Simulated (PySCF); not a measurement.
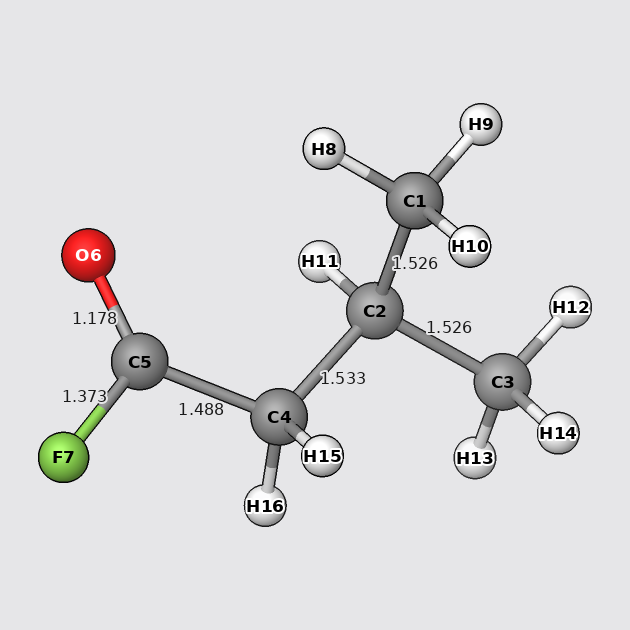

The numbers beside the sticks are distances in Å. Sticks don't show bond order. The computed structure is the end point of a GFN2-xTB optimisation. No frequency run is at hand to confirm it as a minimum.

Which of the marked bonds are single, double, triple or aromatic?

C1–C2 single; C2–C3 single; C2–C4 single; C4–C5 single; C5–O6 double; C5–F7 single.

Give the structure as SMILES.

CC(C)CC(=O)F

Timing: the TDDFT CAM-B3LYP/def2-SVPD run behind this (16 atoms in its input) needed 44 s on one thread of Arm Neoverse V2, with a peak memory of 0.97 GiB. The host was shared with other jobs.
